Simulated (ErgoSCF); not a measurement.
# OF2 (oxygen difluoride): BPW91(Ergo)/Turbomole-TZVP (Cartesian functions)

Aim: the vertical ionisation energy of OF2 (oxygen difluoride) at BPW91(Ergo)/Turbomole-TZVP (Cartesian functions), from 2 runs. 

The results are computed with ErgoSCF 3.8.

3 further runs of the same task are left out: 1 that didn't finish, 2 set aside as unsound or not needed.

### Step 1. Starting point

OF2: 3 atoms, total charge 0, spin state singlet. As SMILES, `FOF`. Geometry: relaxed at GFN2-xTB.

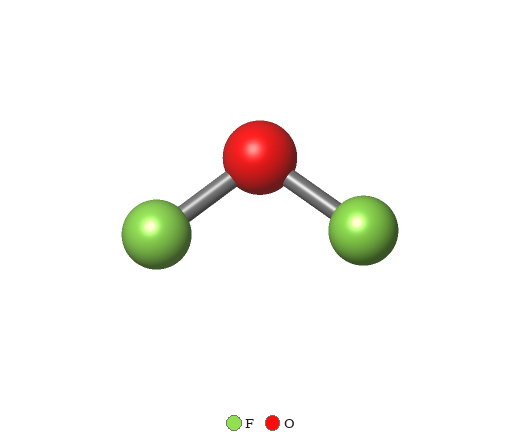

The structure, seen from a chosen angle (fluorine green, oxygen red).

### Step 2. The energy at BPW91(Ergo)/Turbomole-TZVP (Cartesian functions)

Contents of input.ego:

```
set_nthreads("env")
scf.convergence_threshold = 1e-06
scf.max_number_of_iterations = 80
tmpdir = "."
spin_polarization = 0
charge = 0
basis = "Turbomole-TZVP"
scf.output_mulliken_pop = 1
use_6_d_functions = 1
scf.use_diagonalization = 1
molecule_inline Angstrom
F  0.956190 -0.330530 0.490900
O  0.000730 0.544900 0.060070
F  -0.956920 -0.214370 -0.550970
EOF
run "BPW91"
```

Command:

```sh
$ ergo input.ego
```

Log (excerpt; [...] marks lines left out):

```text
[...]
INMA  use_6_d_functions := 1
[...]
INSC Energy   1 =       -147.34501099876
[...]
INDE E_LUMO =         -0.12937291025
[...]
INSC Energy  31 =       -274.76616574682  ( diff     -0.000000000003297 )
[...]
RESC CONVERGED after  31 iterations.
RESC FINAL ENERGY:       -274.76616574682
[...]
INSC SCF: dipole_moment_x [atomic units] =       0.00101565
INSC SCF: dipole_moment_y [atomic units] =       0.07166320
INSC SCF: dipole_moment_z [atomic units] =       0.00840930
[...]
```

Run time: 9.3 s. Hardware: 1 thread of Arm Neoverse V1, shared host; peak memory 0.26 GiB.

### Step 3. The doublet cation at the same level

Contents of run.inp:

```
# single point, F2O
set_nthreads(1)
molecule_inline Angstrom
F        0.956190      -0.330530       0.490900
O        0.000730       0.544900       0.060070
F       -0.956920      -0.214370      -0.550970
EOF
scf.output_mulliken_pop = 1
spin_polarization = 1
scf.use_diagonalization = 1
basis = "Turbomole-TZVP"
scf.max_number_of_iterations = 80
scf.convergence_threshold = 1e-06
use_6_d_functions = 1
tmpdir = "."
charge = 1
run "BPW91"
```

Command:

```sh
$ ergo < run.inp
```

Log (excerpt; [...] marks lines left out):

```text
[...]
INMA  use_6_d_functions := 1
[...]
INSC Energy   1 =       -144.79152639175
[...]
INDE E_LUMO =         -0.64548251139
[...]
INSC Energy  40 =       -274.30835047129  ( diff     -0.000000000013074 )
[...]
RESC CONVERGED after  40 iterations.
RESC FINAL ENERGY:       -274.30835047129
RESC FINAL <S2> =          0.75212080765
[...]
INSC SCF: dipole_moment_x [atomic units] =       0.00098856
INSC SCF: dipole_moment_y [atomic units] =       0.18179977
INSC SCF: dipole_moment_z [atomic units] =       0.02045266
[...]
```

Wall time 14 s (1 thread of Arm Neoverse V1, shared host); peak memory 0.26 GiB.

### Step 4. What came out

Level: BPW91(Ergo)/Turbomole-TZVP (Cartesian functions).

| quantity | value |
| --- | --- |
| singlet OF2: total energy | -274.76617 Eh |
| singlet OF2: dipole moment | 0.18 D |
| doublet cation: total energy | -274.30835 Eh |
| doublet cation: ⟨S²⟩ | 0.752 |
| vertical ionisation energy (to the doublet cation) | 12.458 eV |

In words: The vertical ionisation energy comes to 12.46 eV (1202 kJ/mol).
